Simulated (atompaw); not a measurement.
**Zr: pseudopotential generation**

System: zirconium (Zr, Z = 40), core [Ar] 3d10, reference valence 4s2 4p6 4d2 5s2 5p0, valence charge 12.
Method: PAW (atompaw) potential, PBE, scalar-relativistic, made with atompaw 4.2.0.5.

## Input file
```
Zr 40
GGA-PBE scalarrelativistic loggrid 1500 logderivrange -6 5 276
5 5 4 0 0 0
5 1 0
4 2 2
0 0 0
c
c
c
v
v
c
c
v
v
c
v
2
3.00 2.40 2.95 1.65
n
n
y
0.1
n
custom rrkj vanderbiltortho sinc
3 1 vpsmatchnc
1.50
3.00
2.35
3.00
3.00
3.00
```

The lines that ask for output files, and the closing END, are left off the end of the input.

Hardware: 1 CPU thread, shared host.

Run as:
```bash
atompaw < Zr.input > Zr.log
```

## Output
```
 Completed calculations for Zr (AE)

 Exchange-correlation type: GGA, Perdew-Burke-Ernzerhof

 Radial integration grid is logarithmic
 r0 =   2.1400192E-04 h =   8.5600766E-03   n =      1500 rmax =   8.0000000E+01

 Scalar relativistic calculation

 AEatom converged in  34 iterations
   nz     =  40.00
   delta  =       5.565607821416E-16

 All Electron Orbital energies:
  n  l      occupancy      energy
  1  0      2.0000000E+00 -1.3101237E+03
  2  0      2.0000000E+00 -1.8153022E+02
  3  0      2.0000000E+00 -2.9750084E+01
  4  0      2.0000000E+00 -4.0060413E+00
  5  0      2.0000000E+00 -3.2629803E-01
  2  1      6.0000000E+00 -1.6187746E+02
  3  1      6.0000000E+00 -2.3347407E+01
  4  1      6.0000000E+00 -2.3858897E+00
  5  1      0.0000000E+00 -1.0798876E-01
  3  2      1.0000000E+01 -1.2840763E+01
  4  2      2.0000000E+00 -2.6452407E-01

 Total energy
   Total                    :    -7197.06203823013948

 ---
 Completed calculations for Zr (SC)

 Exchange-correlation type: GGA, Perdew-Burke-Ernzerhof

 Radial integration grid is logarithmic
 r0 =   2.1400192E-04 h =   8.5600766E-03   n =      1500 rmax =   8.0000000E+01

 Scalar relativistic calculation

 SCatom converged in   4 iterations
   nz     =  40.00
   delta  =       3.464756156186E-16

 Valence Electron Orbital energies:
  n  l      occupancy      energy
   4  0      2.0000000E+00 -4.0060413E+00
   5  0      2.0000000E+00 -3.2629803E-01
   4  1      6.0000000E+00 -2.3858897E+00
   5  1      0.0000000E+00 -1.0798876E-01
   4  2      2.0000000E+00 -2.6452408E-01

 Total energy
   Total                    :    -7197.06203822959560
   Valence                  :     -306.67254953280127

 PAW parameters:
       lmax =            2
         rc =    3.0145451773161365
        irc =         1117
   rc_shape =    2.4129963562560071
    rc_vloc =    2.9633713398897297
    rc_core =    1.6556361887142532
   Vloc: VPS match (norm-conservation) with l= 3;e=   1.0000E+00
   Projector type: RRKJ pseudization + Vanderbilt ortho.
   Sinc^2 compensation charge shape zeroed at   2.4130E+00

 Number of basis functions     6
 No.   n  nodes  l      Energy         Cp coeff         Occ
  1    4    3    0   -0.4006041E+01  0.2880775E+00  0.2000000E+01
  2    5    4    0   -0.3262980E+00  0.3143094E+01  0.2000000E+01
  3    4    2    1   -0.2385890E+01  0.1428306E+01  0.6000000E+01
  4    5    3    1   -0.1079888E+00  0.1148857E+02  0.0000000E+00
  5    4    1    2   -0.2645241E+00 -0.8011052E+01  0.2000000E+01
  6  999    2    2    0.1000000E+00 -0.2289103E-01  0.0000000E+00

 Eigenvalues of overlap operator (in the basis of projectors):
    1        4.61903122E-02
    2        2.01417647E-01
    3        7.44422820E-01
    4        5.01950178E+01
    5        7.03461007E+02
    6        3.37742887E+03

 Orbital leakage outside PAW augmentation regions
   orb  is_core?  %out_of_sphere
   1 0    T           0.00
   2 0    T           0.00
   3 0    T           0.00
   4 0    F           0.13
   5 0    F          67.99
   2 1    T          -0.00
   3 1    T           0.00
   4 1    F           0.72
   5 1    F          88.83
   3 2    T           0.00
   4 2    F          21.59

 Summary of PAW energies
   Total valence energy     :   -306.67255169267020
   Smooth energy            :    -10.12049993576785
   One center               :   -296.55205175690236
   Smooth kinetic           :     20.09839214385722
   Vloc energy              :    -24.62199202913409
   Smooth exch-corr         :    -10.16960118028311
   One-center xc            :   -217.60922800084421
```

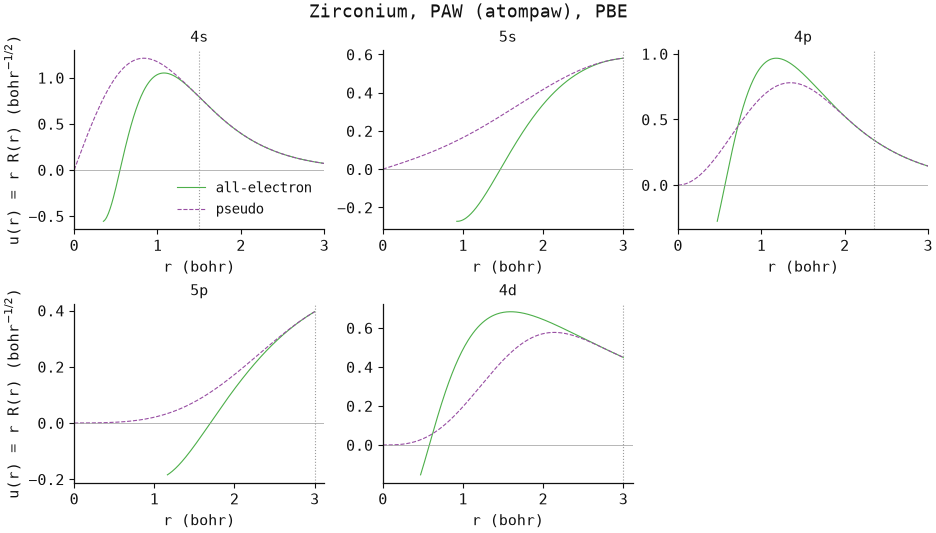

*Partial waves u(r) = r R(r), all-electron (solid) and pseudo (dashed). Dotted lines mark the matching radii. The innermost oscillations of some all-electron curves aren't drawn.*

Pseudo-waves: 4s has no node; 5s has no node; 4p has no node; 5p has no node; 4d has no node. 5s and 5p have no node although a lower shell of the same l is in the valence; a PAW or ultrasoft set allows that, since orthogonality runs through the overlap operator.

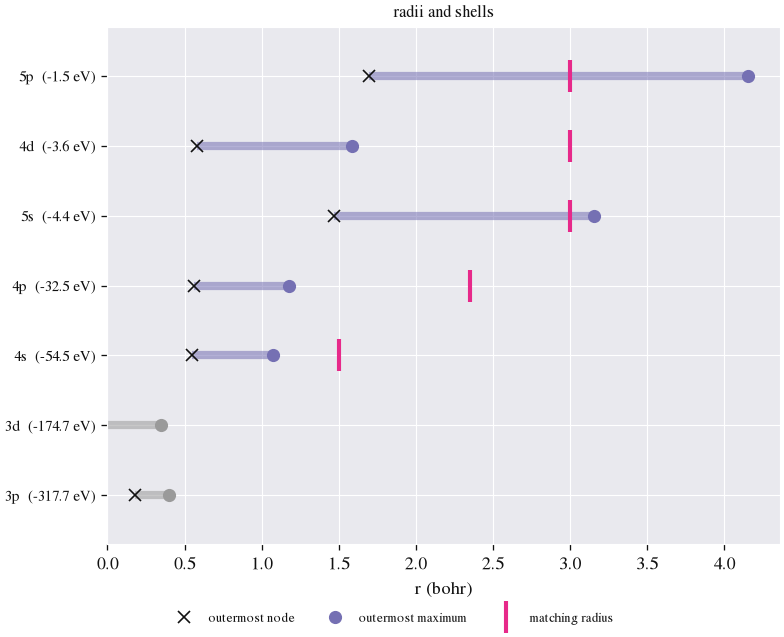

*Outer shells of the all-electron reference atom: each bar runs from the outermost node (or the nucleus) to the outermost maximum of u(r); the tick is the radius chosen for the pseudo-wave. Shells without a tick have no pseudo-wave of their own. Levels, nodes and maxima are from ld1.x, scalar-relativistic.*

- Radii against the shells: 4s: 1.50 bohr, outside the maximum; 4p: 2.35 bohr, outside the maximum; 5s: 3.00 bohr, between node and maximum; 4d: 3.00 bohr, outside the maximum; 5p: 3.00 bohr, between node and maximum.

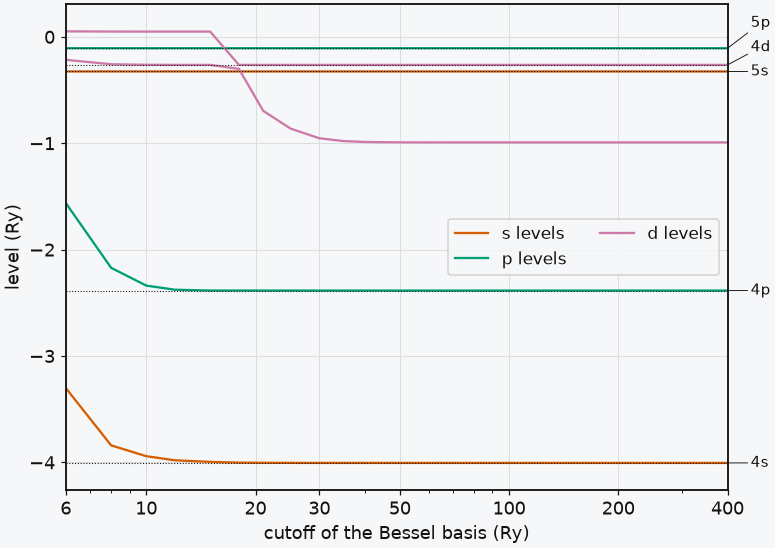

*The pseudo-atom Hamiltonian at the reference potential is diagonalised in spherical Bessel functions (20 bohr box) up to the cutoff. Curves: the lowest levels of each channel that holds a bound state. Dotted lines: the all-electron valence levels.*

- Ghost states: ghost state below the valence levels: d at -13.5 eV. A ghost is a state of the pseudo-atom that lies below a valence level of its channel, or is bound in a channel without one, and matches no all-electron valence level; bound levels above the valence ones can be real empty states. In Ry: d -0.99.
- All-electron valence levels: 4s: -4.0 Ry; 5s: -0.33 Ry; 4p: -2.39 Ry; 5p: -0.11 Ry; 4d: -0.26 Ry.
- Onset of the ghost: the lowest d curve lies clearly below the lowest valence level of its channel from about 21 Ry on and ends at -0.99 Ry.

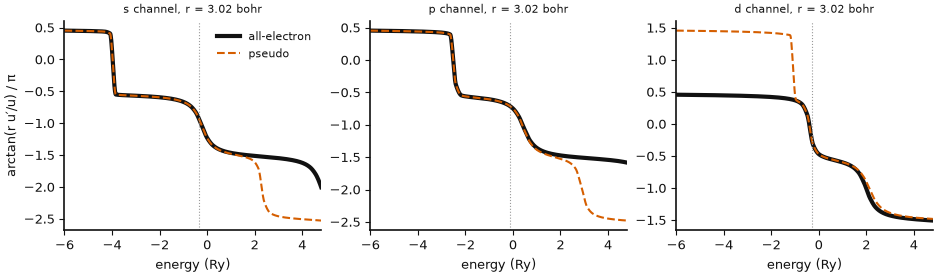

*Unwrapped phase arctan(r u′/u) in units of π against energy, all-electron (solid) and pseudo (dashed); the pseudo phase is matched to the all-electron one at the reference energy. Here u = r R(r). A near-vertical step is a level narrower than the spacing of the points behind the curves. The dotted line marks the reference energy of the channel.*

- Range over which the phases agree within 0.05 rad: s: up to about 1.1 Ry; p: up to about 0.4 Ry; d: between about -0.9 and 1.5 Ry.
- Ghost states: Going away from the reference energies, the phases part by more than π/2 in: s at about 2.3 Ry (above its reference energy, pseudo phase lower); p at about 2.9 Ry (above its reference energy, pseudo phase lower); d at about -1.1 Ry (below its reference energy, pseudo phase higher, at the flagged ghost). Such a step is either a state that only one of the two atoms has or an ordinary level shifted in energy. The separate test gives: ghost state below the valence levels: d at -13.5 eV.
- First channel to depart above its reference energy: the p channel: its phase error passes 0.05 rad 0.5 Ry above its reference energy, against 1.4 Ry for s.

## Results in brief

- outcome: generated, with a ghost state
- cutoffs needed: 18 Ry and 30 Ry (the cutoffs, on a coarse ladder, from which the occupation-weighted sum of valence levels, in a spherical-Bessel basis at the reference potential, stays within 10 and 1 mRy of its value at 400 Ry); ghost states and empty shells don't enter this sum
- ghost test: ghost state below the valence levels: d at -13.5 eV (spherical-Bessel basis up to 400 Ry, 20 bohr box)
- lowest eigenvalue of the overlap operator S in a Bessel basis (separate test): 0.31 (s channel)
- overlap eigenvalues printed by atompaw (projector basis): 0.0462, 0.201, 0.744, 50.2, 703, 3.38e+03
- share of each valence orbital outside the PAW sphere: 4s 0 %, 5s 68 %, 4p 1 %, 5p 89 %, 4d 22 %
- range over which the phases arctan(r u′/u) at the test radius agree within 0.05 rad (a looser test near the poles than one of phase shifts): s: up to about 1.1 Ry; p: up to about 0.4 Ry; d: between about -0.9 and 1.5 Ry
- valence energy, all-electron and PAW: −306.6725 and −306.6726 Ry
- wall time: 4.8 s

## Notes

The potential has a bound ghost state, so it can't be used as it stands. The scattering phases part by more than π/2 and stay apart in p from about 2.9 Ry: a level there is either far displaced or one that only the pseudo-atom has.
